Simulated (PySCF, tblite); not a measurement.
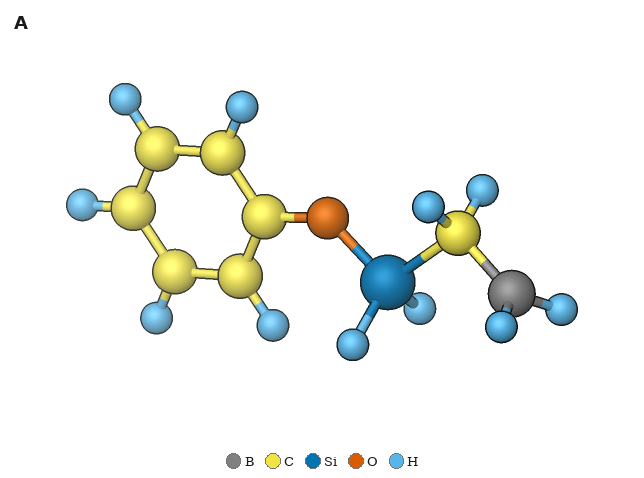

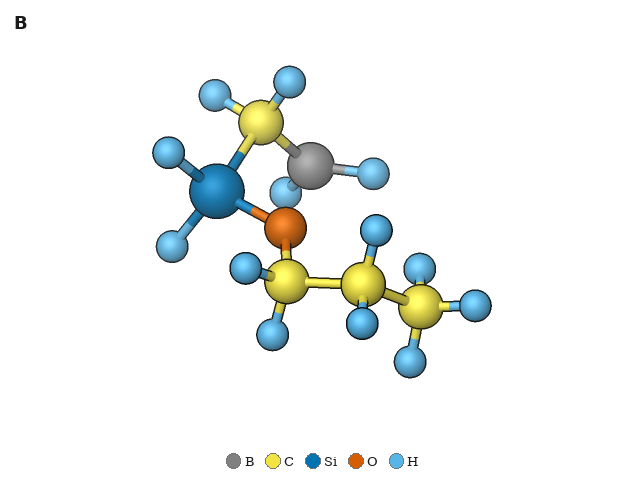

Two related species, optimised with GFN2-xTB; properties computed with PySCF 2.14.0. Both: charge 0, singlet.

Question: What are A and B?

Answer: A is C7H11BOSi (BC[SiH2]Oc1ccccc1), B is C4H13BOSi (BC[SiH2]OCCC).

Compare them. With PBE0/pcSseg-1: dipole moment (D), HOMO–LUMO gap (eV), HOMO energy (Kohn–Sham orbital) (eV), shielding of Si (ppm), Hirshfeld charge of Si (e), IAO charge of Si (e). With GFN2-xTB: mean Si–C length (Å), mean Si–H length (Å), mean Si–O length (Å).

| quantity | A | B |
| --- | --- | --- |
| dipole moment (D) | 0.55 | 1.42 |
| HOMO–LUMO gap (eV) | 5.26 | 6.98 |
| HOMO energy (Kohn–Sham orbital) (eV) | −6.78 | −8.11 |
| shielding of Si (ppm) | 381.6 | 375.1 |
| Hirshfeld charge of Si (e) | 0.42 | 0.41 |
| IAO charge of Si (e) | 1.02 | 1.03 |
| mean Si–C length (Å) | 1.903 | 1.909 |
| mean Si–H length (Å) | 1.468 | 1.471 |
| mean Si–O length (Å) | 1.627 | 1.613 |

Each is one conformer, and GFN2-xTB frequency runs at these geometries show minima.

The geometry is semi-empirical. Around B, Si such bond lengths and angles can be off by a tenth of an ångström or more and by several degrees, and values that hang on the shape move with them.

Wall time of the runs with 20 to 21 atoms in the input: PBE0/pcSseg-1 NMR shielding in PySCF (2 runs), 54 to 91 s each. They ran on one thread of Arm Neoverse N1. The times give a sense of scale. The hosts were shared with other jobs.
